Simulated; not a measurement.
# Cs on V(100): change of the work function

How does one ordered layer of Cs (hollow site) change the work function of V(100), and what dipole does each adsorbate carry?

Calculated with an electronic-structure code; plane-wave DFT, PBE-D3(BJ), built-in PAW.

## (1) Starting point

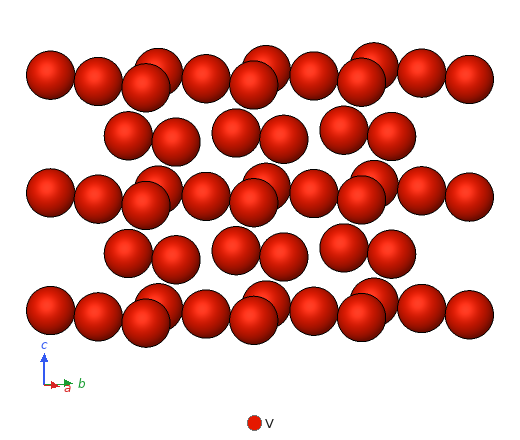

The starting structure, seen from the side, with the c axis up (vanadium red). 2×3×1 cells are drawn. Some periodic images of atoms are drawn too.

The cell holds 5 atoms: 5 V. Its edges and angles: a = 3.020 Å, b = 3.020 Å, c = 24.040 Å, α = 90.0°, β = 90.0°, γ = 90.0°. Vacuum lies along c.

## (2) The clean slab

The bare slab comes first, as the zero from which every change is counted. The two lowest layers are held at bulk places and the upper ones relax. The dipole correction removes the false field that a one-sided slab makes across the periodic vacuum, so each face gets a flat vacuum level of its own.

Contents of input.yaml:

```yaml
crystal:
  lattice:
    - [3.02, 0.0, 0.0]
    - [0.0, 3.02, 0.0]
    - [0.0, 0.0, 24.04]
  atoms:
    - { symbol: V, position: [0.0, 0.0, 0.3743760399] }
    - { symbol: V, position: [0.5, 0.5, 0.43718802] }
    - { symbol: V, position: [0.0, 0.0, 0.5] }
    - { symbol: V, position: [0.5, 0.5, 0.56281198] }
    - { symbol: V, position: [0.0, 0.0, 0.6256239601] }
kpoints:
  mp_grid: { grid: [10, 10, 1] }
hamiltonian:
  xc: pbe
  dispersion: d3bj
scf:
  occupations: { method: fermi_dirac, width: 0.1 }
  convergence: { dr2_threshold: 1.0e-08 }
efield:
  axis: 3
  dipole_correction: true
  ramp_position: 0.97
  ramp_width: 0.06
relax:
  f_tol: 0.02
  max_steps: 60
  constraints: [{ sites: [0, 1] }]
output:
  write_potential: true
  write_density: true
  volumetric_format: npy
```

Run with:

```console
$ dft run input.yaml --threads 4 --pin off --max-ram 6144MiB --backend cpu --events-out ev --progress --plain --runs-dir out
```

Numbers of over 12 decimals in the logs are rounded to 6 here.

Output:

```text
Engine: dft, aarch64-unknown-linux-gnu
Pseudopotentials: kind: paw
Pseudopotential: V, paw, valence charge 13, recommended cutoff 420 eV (normal), V.paw
Functional definition: PBE
  parameter kappa = 0.804
  parameter beta = 0.066725
  exchange = pbe_x(kappa = kappa, mu = beta*pi^2/3)
  correlation = pbe_c(beta = beta)
Crystal: 5 atoms, lattice volume = 219.254 Å³
Basis set: ecut = 420 eV, 4241 PW (Γ), exchange–correlation on 48×48×324 points (8 copies of the dense FFT grid, shifted against one another)
Bands: 39, of which v1, the nominal top of the filled ones, is band 33 counted from 1 (32 counted from 0)
Symmetry: 8 space group operations
k-points: 21 of 100
Non-local potential: V, projectors of the file, l = 0: 3, l = 1: 2, l = 2: 3, l = 3: 1
PAW form: soft (Blöchl's): semilocal exchange-correlation on the pseudo side does not see the compensation charge
PAW one-centre angular grid: V, 590 points (default); XC on 64 Gauss nodes
Initial density: superposition of atomic densities (neutral atoms: chi_scale 0, normalization atom), corrected by the library's trained network
Initial wavefunctions: pseudopotential atomic-orbital guess
Functional: x = pbe(κ = 0.804, μ = 0.219515), c = pbe(β = 0.066725)
SCF iter   1: F=—  HF=-14561.396939 eV  |F-HF|=—  |Δ(HF+E_count)|=         —  Δρ=6.90e-3  dr2=9.49e-2  ethr=1.77e-3  p=0.000 e·Å  D=2.72e-13 V/Å  ΔV_dip=-0.00 eV  dr2_dipole=1.01e-6  V_vac-E_F(+/−)=3.85/3.85 eV  ⟨swp⟩=7.8  Hψ=3439  notcnv=0
efield: sawtooth ramp at fractional position 0.9700 (set: `efield.ramp_position`, or a place that a band, a saddle search or an elastic batch's reference lends), width 0.0600; the density the first Hamiltonian is built on has a dipole p = 0.000 e·Å; the dipole correction subtracts the counter field D = 2.72e-13 V/Å, which shifts the + side's vacuum level by -0.00 eV against the − side's; the planar-averaged density in the ramp window peaks in size at 2.6e-5 e/Å³
preconditioner: auto → LDOS  [metal: Δε(μ)=0.024 eV  Ē_g=2.393 eV  σ=0.100 eV  W_gap=0.06  n_scr=44 (ndim 8)  ℏωp=12.5 eV  f_vac=0.599  D(μ)=7.81/eV (n_scr^D=62)  β→1.0]
SCF iter   2: F=—  HF=-14561.397002 eV  |F-HF|=—  |Δ(HF+E_count)|=   6.33e-5  Δρ=4.89e-3  dr2=4.38e-2  ethr=1.46e-4  p=-0.000 e·Å  D=-2.65e-5 V/Å  ΔV_dip=0.00 eV  dr2_dipole=1.05e-6  V_vac-E_F(+/−)=3.78/3.78 eV  ⟨swp⟩=3.0  Hψ=1998  notcnv=0
SCF iter   3: F=—  HF=-14561.391095 eV  |F-HF|=—  |Δ(HF+E_count)|=   5.91e-3  Δρ=1.30e-3  dr2=6.98e-3  ethr=6.74e-5  p=-0.000 e·Å  D=-1.39e-5 V/Å  ΔV_dip=0.00 eV  dr2_dipole=1.50e-7  V_vac-E_F(+/−)=3.79/3.79 eV  ⟨swp⟩=2.0  Hψ=1175  notcnv=0
SCF iter   4: F=—  HF=-14561.391123 eV  |F-HF|=—  |Δ(HF+E_count)|=   2.75e-5  Δρ=3.34e-4  dr2=2.82e-4  ethr=1.07e-5  p=-0.000 e·Å  D=-3.69e-6 V/Å  ΔV_dip=0.00 eV  dr2_dipole=4.47e-10  V_vac-E_F(+/−)=3.81/3.81 eV  ⟨swp⟩=1.8  Hψ=903  notcnv=0
SCF iter   5: F=—  HF=-14561.391135 eV  |F-HF|=—  |Δ(HF+E_count)|=   1.17e-5  Δρ=9.96e-5  dr2=7.09e-5  ethr=4.35e-7  p=-0.000 e·Å  D=-3.11e-6 V/Å  ΔV_dip=0.00 eV  dr2_dipole=8.30e-12  V_vac-E_F(+/−)=3.82/3.82 eV  ⟨swp⟩=2.6  Hψ=1424  notcnv=0
SCF iter   6: F=—  HF=-14561.391181 eV  |F-HF|=—  |Δ(HF+E_count)|=   4.66e-5  Δρ=6.07e-5  dr2=1.89e-5  ethr=1.09e-7  p=-0.000 e·Å  D=-1.04e-6 V/Å  ΔV_dip=0.00 eV  dr2_dipole=2.59e-12  V_vac-E_F(+/−)=3.83/3.83 eV  ⟨swp⟩=2.1  Hψ=1071  notcnv=0
SCF iter   7: F=—  HF=-14561.391182 eV  |F-HF|=—  |Δ(HF+E_count)|=   1.22e-6  Δρ=1.52e-5  dr2=1.58e-6  ethr=2.91e-8  p=-0.000 e·Å  D=-4.22e-7 V/Å  ΔV_dip=0.00 eV  dr2_dipole=7.08e-11  V_vac-E_F(+/−)=3.84/3.84 eV  ⟨swp⟩=2.1  Hψ=1086  notcnv=0
SCF iter   8: F=—  HF=-14561.391332 eV  |F-HF|=—  |Δ(HF+E_count)|=   1.50e-4  Δρ=1.20e-5  dr2=3.21e-7  ethr=2.43e-9  p=0.000 e·Å  D=1.34e-8 V/Å  ΔV_dip=-0.00 eV  dr2_dipole=1.20e-11  V_vac-E_F(+/−)=3.84/3.84 eV  ⟨swp⟩=2.5  Hψ=1301  notcnv=0
SCF iter   9: F=—  HF=-14561.391332 eV  |F-HF|=—  |Δ(HF+E_count)|=   1.15e-8  Δρ=2.94e-6  dr2=2.82e-8  ethr=4.94e-10  p=0.000 e·Å  D=2.16e-8 V/Å  ΔV_dip=-0.00 eV  dr2_dipole=4.52e-13  V_vac-E_F(+/−)=3.84/3.84 eV  ⟨swp⟩=2.8  Hψ=1579  notcnv=0
SCF iter  10: F=-14561.391332 eV  HF=-14561.391332 eV  |F-HF|=2.75e-9  |Δ(HF+E_count)|=   3.78e-8  Δρ=1.17e-6  dr2=4.41e-9  ethr=1.54e-11  p=0.000 e·Å  D=2.81e-10 V/Å  ΔV_dip=-0.00 eV  dr2_dipole=1.50e-12  V_vac-E_F(+/−)=3.84/3.84 eV  ⟨swp⟩=10.0  Hψ=5429  notcnv=0
SCF 1 converged in 10 iterations: F = -14561.391332 eV  dr2 = 4.41e-9
  greatest PAW one-centre occupation: 1.000 electrons in one spin orbital (limit 2), on the V atom at site 3 (counted from 0), in its partial waves of l = 0
relax step   1: F+E_penalty+E_count = -14561.39133204 eV  Δ(F+E_penalty+E_count) = +0.000e0 eV  max|allowed force component| = 1.368e0 eV/Å  Δτ_max = 0.0000 Å  (10 SCF iters, accepted)
Initial density: handed on by an earlier stage of this run
Initial wavefunctions: those handed on with the density
SCF iter   1: F=—  HF=-14561.738221 eV  |F-HF|=—  |Δ(HF+E_count)|=         —  Δρ=2.35e-2  dr2=3.57e0  ethr=3.10e-3  p=-0.000 e·Å  D=-2.31e-7 V/Å  ΔV_dip=0.00 eV  dr2_dipole=1.23e-2  V_vac-E_F(+/−)=3.91/3.91 eV  ⟨swp⟩=4.2  Hψ=2056  notcnv=0
efield: sawtooth ramp at fractional position 0.9700 (set: `efield.ramp_position`, or a place that a band, a saddle search or an elastic batch's reference lends), width 0.0600; the density the first Hamiltonian is built on has a dipole p = -0.000 e·Å; the dipole correction subtracts the counter field D = -2.31e-7 V/Å, which shifts the + side's vacuum level by +0.00 eV against the − side's; the planar-averaged density in the ramp window peaks in size at 4.3e-6 e/Å³
preconditioner: auto → LDOS  [metal: Δε(μ)=0.060 eV  Ē_g=2.550 eV  σ=0.100 eV  W_gap=0.15  n_scr=44 (ndim 8)  ℏωp=12.5 eV  f_vac=0.606  D(μ)=6.23/eV (n_scr^D=44)  β→1.0]
SCF iter   2: F=—  HF=-14561.728027 eV  |F-HF|=—  |Δ(HF+E_count)|=   1.02e-2  Δρ=2.56e-2  dr2=4.68e0  ethr=3.10e-3  p=0.031 e·Å  D=2.59e-2 V/Å  ΔV_dip=-0.62 eV  dr2_dipole=7.12e-1  V_vac-E_F(+/−)=3.24/3.87 eV  ⟨swp⟩=2.7  Hψ=1367  notcnv=0
SCF iter   3: F=—  HF=-14561.573343 eV  |F-HF|=—  |Δ(HF+E_count)|=   1.55e-1  Δρ=2.46e-3  dr2=4.55e-2  ethr=3.10e-3  p=0.012 e·Å  D=9.53e-3 V/Å  ΔV_dip=-0.23 eV  dr2_dipole=1.57e-2  V_vac-E_F(+/−)=3.63/3.86 eV  ⟨swp⟩=2.0  Hψ=1158  notcnv=0
SCF iter   4: F=—  HF=-14561.572645 eV  |F-HF|=—  |Δ(HF+E_count)|=   6.98e-4  Δρ=1.82e-3  dr2=1.90e-2  ethr=7.01e-5  p=0.008 e·Å  D=6.57e-3 V/Å  ΔV_dip=-0.16 eV  dr2_dipole=5.46e-3  V_vac-E_F(+/−)=3.69/3.85 eV  ⟨swp⟩=2.2  Hψ=1246  notcnv=0
[...]
SCF iter   8: F=—  HF=-14561.606299 eV  |F-HF|=—  |Δ(HF+E_count)|=   2.70e-5  Δρ=3.61e-5  dr2=4.23e-6  ethr=9.34e-8  p=0.006 e·Å  D=4.92e-3 V/Å  ΔV_dip=-0.12 eV  dr2_dipole=7.12e-8  V_vac-E_F(+/−)=3.71/3.83 eV  ⟨swp⟩=1.8  Hψ=925  notcnv=0
SCF iter   9: F=—  HF=-14561.606458 eV  |F-HF|=—  |Δ(HF+E_count)|=   1.59e-4  Δρ=1.26e-5  dr2=5.20e-7  ethr=6.51e-9  p=0.006 e·Å  D=4.78e-3 V/Å  ΔV_dip=-0.12 eV  dr2_dipole=3.64e-10  V_vac-E_F(+/−)=3.71/3.83 eV  ⟨swp⟩=2.3  Hψ=1177  notcnv=0
SCF iter  10: F=—  HF=-14561.606458 eV  |F-HF|=—  |Δ(HF+E_count)|=   1.43e-7  Δρ=4.31e-6  dr2=5.70e-8  ethr=8.00e-10  p=0.006 e·Å  D=4.73e-3 V/Å  ΔV_dip=-0.11 eV  dr2_dipole=2.79e-10  V_vac-E_F(+/−)=3.71/3.83 eV  ⟨swp⟩=2.5  Hψ=1246  notcnv=0
SCF iter  11: F=-14561.606458 eV  HF=-14561.606458 eV  |F-HF|=1.44e-8  |Δ(HF+E_count)|=   3.85e-8  Δρ=1.18e-6  dr2=3.82e-9  ethr=1.54e-11  p=0.006 e·Å  D=4.72e-3 V/Å  ΔV_dip=-0.11 eV  dr2_dipole=6.12e-14  V_vac-E_F(+/−)=3.71/3.83 eV  ⟨swp⟩=10.3  Hψ=5688  notcnv=0
SCF 3 converged in 11 iterations: F = -14561.606458 eV  dr2 = 3.82e-9
relax step   3: F+E_penalty+E_count = -14561.60645823 eV  Δ(F+E_penalty+E_count) = -3.449e-2 eV  max|allowed force component| = 1.161e-1 eV/Å  Δτ_max = 0.1810 Å  (11 SCF iters, accepted)
[...]
relax step   4: F+E_penalty+E_count = -14561.60980502 eV  Δ(F+E_penalty+E_count) = -3.347e-3 eV  max|allowed force component| = 3.156e-2 eV/Å  Δτ_max = 0.0397 Å  (10 SCF iters, accepted)
SCF iter   1: F=—  HF=-14561.609937 eV  |F-HF|=—  |Δ(HF+E_count)|=         —  Δρ=8.09e-4  dr2=9.90e-3  ethr=8.51e-5  p=0.006 e·Å  D=4.89e-3 V/Å  ΔV_dip=-0.12 eV  dr2_dipole=1.95e-3  V_vac-E_F(+/−)=3.71/3.83 eV  ⟨swp⟩=1.1  Hψ=1158  notcnv=0
efield: sawtooth ramp at fractional position 0.9700 (set: `efield.ramp_position`, or a place that a band, a saddle search or an elastic batch's reference lends), width 0.0600; the density the first Hamiltonian is built on has a dipole p = 0.006 e·Å; the dipole correction subtracts the counter field D = 4.89e-3 V/Å, which shifts the + side's vacuum level by -0.12 eV against the − side's; the planar-averaged density in the ramp window peaks in size at 4.3e-6 e/Å³
preconditioner: auto → LDOS  [metal: Δε(μ)=0.018 eV  Ē_g=2.525 eV  σ=0.100 eV  W_gap=0.04  n_scr=44 (ndim 8)  ℏωp=12.5 eV  f_vac=0.610  D(μ)=6.50/eV (n_scr^D=44)  β→1.0]
SCF iter   2: F=—  HF=-14561.609778 eV  |F-HF|=—  |Δ(HF+E_count)|=   1.59e-4  Δρ=5.47e-4  dr2=2.44e-3  ethr=1.52e-5  p=0.006 e·Å  D=5.08e-3 V/Å  ΔV_dip=-0.12 eV  dr2_dipole=3.04e-5  V_vac-E_F(+/−)=3.71/3.83 eV  ⟨swp⟩=1.0  Hψ=987  notcnv=0
SCF iter   3: F=—  HF=-14561.609748 eV  |F-HF|=—  |Δ(HF+E_count)|=   2.97e-5  Δρ=1.64e-4  dr2=1.75e-4  ethr=3.75e-6  p=0.006 e·Å  D=4.95e-3 V/Å  ΔV_dip=-0.12 eV  dr2_dipole=1.72e-5  V_vac-E_F(+/−)=3.71/3.83 eV  ⟨swp⟩=1.9  Hψ=893  notcnv=0
SCF iter   4: F=—  HF=-14561.609750 eV  |F-HF|=—  |Δ(HF+E_count)|=   1.72e-6  Δρ=2.95e-5  dr2=3.24e-6  ethr=2.69e-7  p=0.006 e·Å  D=4.93e-3 V/Å  ΔV_dip=-0.12 eV  dr2_dipole=1.72e-9  V_vac-E_F(+/−)=3.71/3.83 eV  ⟨swp⟩=2.0  Hψ=1040  notcnv=0
SCF iter   5: F=—  HF=-14561.609862 eV  |F-HF|=—  |Δ(HF+E_count)|=   1.12e-4  Δρ=8.56e-6  dr2=2.86e-7  ethr=4.98e-9  p=0.006 e·Å  D=4.91e-3 V/Å  ΔV_dip=-0.12 eV  dr2_dipole=2.14e-10  V_vac-E_F(+/−)=3.71/3.83 eV  ⟨swp⟩=2.9  Hψ=1203  notcnv=0
SCF iter   6: F=—  HF=-14561.609862 eV  |F-HF|=—  |Δ(HF+E_count)|=   3.00e-7  Δρ=3.70e-6  dr2=6.57e-8  ethr=4.40e-10  p=0.006 e·Å  D=4.89e-3 V/Å  ΔV_dip=-0.12 eV  dr2_dipole=9.61e-12  V_vac-E_F(+/−)=3.71/3.83 eV  ⟨swp⟩=2.4  Hψ=1107  notcnv=0
SCF iter   7: F=—  HF=-14561.609862 eV  |F-HF|=—  |Δ(HF+E_count)|=   6.36e-8  Δρ=1.41e-6  dr2=1.53e-8  ethr=1.01e-10  p=0.006 e·Å  D=4.87e-3 V/Å  ΔV_dip=-0.12 eV  dr2_dipole=5.80e-9  V_vac-E_F(+/−)=3.71/3.83 eV  ⟨swp⟩=2.1  Hψ=1110  notcnv=0
SCF iter   8: F=-14561.609862 eV  HF=-14561.609862 eV  |F-HF|=9.19e-9  |Δ(HF+E_count)|=   3.95e-9  Δρ=5.06e-7  dr2=1.59e-9  ethr=1.54e-11  p=0.006 e·Å  D=4.86e-3 V/Å  ΔV_dip=-0.12 eV  dr2_dipole=3.54e-10  V_vac-E_F(+/−)=3.71/3.83 eV  ⟨swp⟩=9.6  Hψ=5236  notcnv=0
SCF 5 converged in 8 iterations: F = -14561.609862 eV  dr2 = 1.59e-9
relax step   5: F+E_penalty+E_count = -14561.60986199 eV  Δ(F+E_penalty+E_count) = -5.697e-5 eV  max|allowed force component| = 1.647e-3 eV/Å  Δτ_max = 0.0036 Å  (8 SCF iters, accepted)
NSCF: frozen V_eff on 21 k-points
the band table was solved once a step of the walk had ended and its energy, with any forces and stress, was formed, with the checks that follow a solve (3636 applications of the Hamiltonian). They found nothing against the state; the energy, forces and stress were not computed again (output.eigenvalues in the input reference)
WARN: The output density's exchange-correlation potential varies sharply where the density is thin. Do not read a vacuum level from v_tot or v_xc, or from such a field of the output density. On a cell that repeats whose density bears no net charge and no dipole along the vacuum's axis use v_es (v_loc + v_h of the components); under efield.dipole_correction with no amplitude use v_es + v_field, which holds any externa [...]
SCF converged after 8 iterations
Free energy (F): -14561.609862 eV
Harris-Foulkes:  -14561.609862 eV  (|F-HF|=9.19e-9)
Internal energy: -14561.388109 eV  (E = F + TS)
E sigma→0 (E₀):  -14561.498985 eV
Entropy (-TS):   -0.221753 eV (-44.351 meV/atom)
Fermi energy:    2.665091 eV
Dipole field:    D = 0.004834 V/Å  (p = 0.005857 e·Å, saw-weighted, corrected)
Work function:   Φ+ = 3.7124 eV   Φ− = 3.8286 eV
Levels:          The Fermi level and band energies are counted from a zero that moves with the ramp; work functions are not
--- Per-component energies (eV) ---
  E_band       = -1636.245140
  E_kinetic    = 1674.992997
  E_local      = -87696.405878  (includes V_loc(G=0)·N_el)
  E_nonlocal   = -223.640523
  E_hartree    = 43210.289816
  E_xc         = -647.870198
  E_vxc        = -820.907258  (∫ρ·V_xc dr)
  E_paw        = -5565.011957  (= ΣΔE_a)
  E_vpaw       = -990.903279  (= ΣTr[D̂ρ^β])
  E_aug_tail   = 0.001340  (compensation charges beyond the density's cutoff)
  E_efield     = 0.000014  (sawtooth field / dipole correction)
  E_vefield    = 0.031324  (∫n·V_field dr)
  E_ewald      = 34688.589275
  E_disp       = -2.332995  (pairwise vdW)
  E_smearing   = -0.221753  (= −TS)
  E_closure    = -0.000000  (closes the sum)
  Σ components = -14561.609862   (vs F -14561.609862, Δ=0.00e0)
--- Forces (eV/Å), atoms counted from 1 ---
  atom   1  V      0.00000000     0.00000000     1.33159627
  atom   2  V     -0.00000000    -0.00000000    -1.33224406
  atom   3  V      0.00000000     0.00000000     0.00164676
  atom   4  V      0.00000000     0.00000000     0.00032891
  atom   5  V     -0.00000000     0.00000000    -0.00132085
  max |Σ_I F_I| component: 7.03e-6 eV/Å
--- Band table (eV; the first three rows and the last of 21) ---
  k-point 0: bands = [... 29 lower, 2.7745, 2.7755, 2.9182, 2.9182, 3.0783, 3.0783, 3.2811, 3.2811, ... 2 higher]
  k-point 1: bands = [... 29 lower, 2.5317, 2.6922, 2.6988, 2.9621, 2.9898, 3.1212, 3.1484, 3.3947, ... 2 higher]
  k-point 2: bands = [... 29 lower, 2.2745, 2.2745, 2.5733, 2.7491, 2.9853, 3.0309, 3.4569, 3.7524, ... 2 higher]
  k-point 20: bands = [... 29 lower, 1.7290, 1.7290, 2.4094, 2.4094, 4.1796, 4.2285, 4.3745, 4.3745, ... 2 higher]
--- Relaxed structure (5 steps of the walk, 5 accepted, 0 SCFs on fresh bases) ---
  F+E_penalty+E_count = -14561.60986199 eV   max|allowed force component| = 1.647e-3 eV/Å
  atoms:
    - { symbol: V, position: [0.0, 0.0, 0.3743760399] }
    - { symbol: V, position: [0.500000, 0.500000, 0.437188] }
    - { symbol: V, position: [-4.963364735003828e-18, 0, 0.496791] }
    - { symbol: V, position: [0.500000, 0.500000, 0.559288] }
    - { symbol: V, position: [-2.1627484189720547e-17, 0.0, 0.611640] }
```

Run time: 19 s. Hardware: 4 threads of Arm Neoverse V2, shared host; peak memory 0.57 GiB; 75 s of CPU time.

This run has no spin polarisation, although V can carry a moment.

The steps of the relaxation:

| step | energy less that of the first step (eV) | largest force component (eV/Å) |
| --- | --- | --- |
| 1 | 0.0000 | 1.3681 |
| 2 | -0.1806 | 0.5669 |
| 3 | -0.2151 | 0.1161 |
| 4 | -0.2185 | 0.0316 |
| 5 | -0.2185 | 0.0016 |

Forces are held to the 8 operations that the run works with; a distortion that breaks them can't arise in this run.

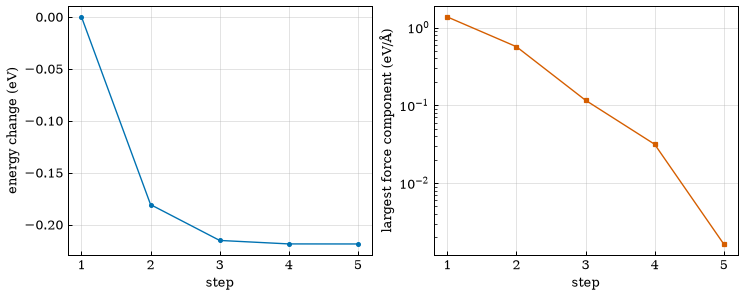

Energy and largest force along the relaxation.

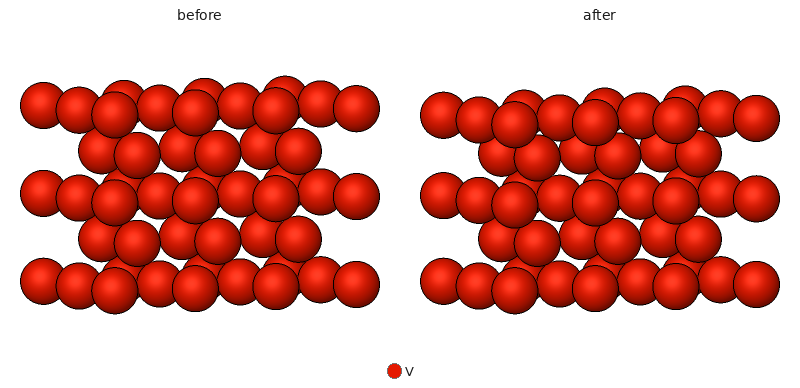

Before and after, at one scale.

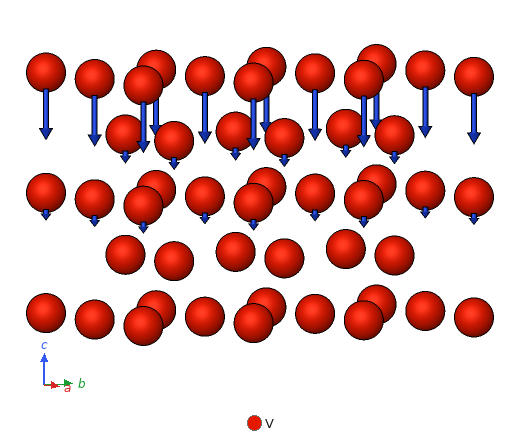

Displacements in the relaxation, exaggerated; the longest in the cell stands for 0.34 Å. 2×3×1 cells are drawn. Some periodic images of atoms are drawn too.

The atoms that moved most (Å):

| atom | dx | dy | dz | length |
| --- | --- | --- | --- | --- |
| V5 | 0.000 | 0.000 | -0.336 | 0.336 |
| V4 | 0.000 | 0.000 | -0.085 | 0.085 |
| V3 | 0.000 | 0.000 | -0.077 | 0.077 |

The relaxed structure:

```xyz
5
Lattice="3.0200 0.0000 0.0000 0.0000 3.0200 0.0000 0.0000 0.0000 24.0400" Properties=species:S:1:pos:R:3
V     0.0000    0.0000    9.0000
V     1.5100    1.5100   10.5100
V     0.0000    0.0000   11.9429
V     1.5100    1.5100   13.4453
V     0.0000    0.0000   14.7038
```

This step gave:

```yaml
energy_at_zero_smearing: -14561.4990 eV
work_function_upper_face: 3.712 eV
work_function_lower_face: 3.829 eV
dipole_along_the_normal: 0.005857 e·Å
step_between_the_vacuum_levels: -0.1162 eV
```

Running mean over 1.51 Å of the planar mean; the ramp of the sawtooth is left out. Electron's electrostatic potential energy less the Fermi level against z:

| z (Å) | electron's electrostatic potential energy less the Fermi level (eV) |
| --- | --- |
| 4 | 3.83 |
| 6 | 3.74 |
| 8 | -1.26 |
| 10 | -7.84 |
| 12 | -8.11 |
| 14 | -9.59 |
| 16 | 0.839 |
| 18 | 3.67 |
| 20 | 3.71 |

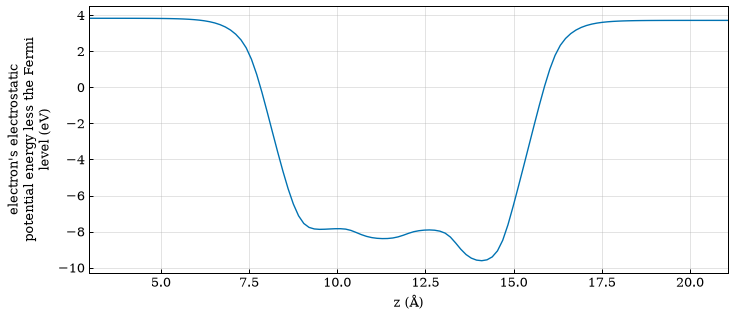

Electron's electrostatic potential energy less the Fermi level, plotted against z.

The relaxation took 5 steps and lowered the energy by 0.22 eV; the largest force on the free atoms ends at 0.0016 eV/Å.

The work function of the upper face is 3.71 eV.

(Continued in part 2 of 4.)

[Logs are printed without paths, hosts, clocks, repeated set-up lines and the standing remarks that a program may print on its own settings, such as how far it seeks lower states.]

[Hosts, paths, dates, database ids (printed as entryN), source tags and the programs' standing remarks are cut or masked in the printed files.]

[Maps of the electrostatic potential energy from the program leave out the sawtooth potential of an applied field or a dipole correction, so their vacuum need not be flat; planar profiles and work functions include it.]
